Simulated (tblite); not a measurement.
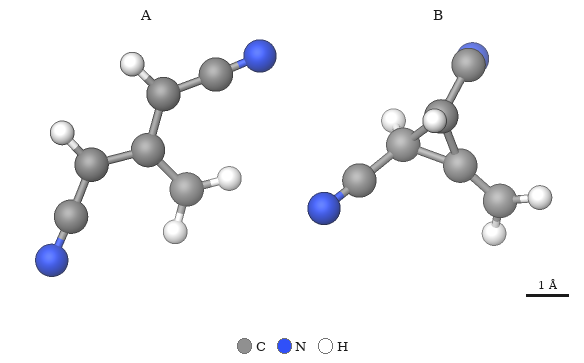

Two geometries of C₆H₄N₂ (charge −1, multiplicity 2), drawn at one scale. One is the start of a relaxation, the other its converged end. A ball-and-stick model, seen from a free direction.

All numbers below come from GFN2-xTB geometry optimisation, gas phase in tblite. 

### Which one is relaxed?

Structure A is the relaxed one. The energy falls by 2.735 eV in 128 geometry steps. The atom that moves furthest after the best rigid fit is an N atom (2.15 Å). Largest moves by element: N 2.15 Å, H 1.95 Å, C 1.00 Å. Some distances before and after: C–C 1.521 → 2.446 Å, C–C 1.491 → 1.365 Å, C–N 1.277 → 1.166 Å, C–C 1.463 → 1.365 Å. Bonds break, among them: C–C (1.52 → 2.45 Å). Bond angles that change, for instance: C–C–N 116.1° → 177.6°, C–C–C 61.0° → 118.5°, C–C–C 150.4° → 120.8°. The run took 0.7 s on 1 thread of Arm Neoverse V1 (shared host).
